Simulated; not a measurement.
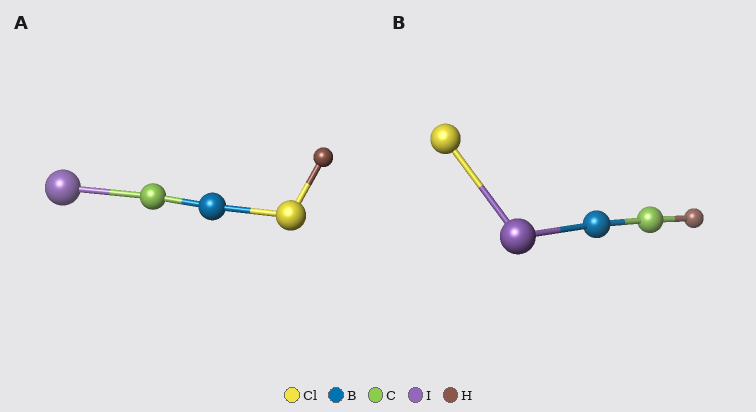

2 stationary structures of one formula. Geometries: PBE-D4/def2-SVP. Electronic energies: PBE-D4/def2-SVP, without zero-point energy. No frequency run is at hand to confirm each as a minimum.

Rank them by energy, lowest first.

B is lowest (Cs); A lies 0.992 eV above it.

Time and hardware: of two timed runs behind this (inputs of 5 atoms), the shorter needed 29 s of wall time and the longer 44 s, on 2 threads of Arm Neoverse V1. The hosts were shared, so the times are rough. The program was a development build.
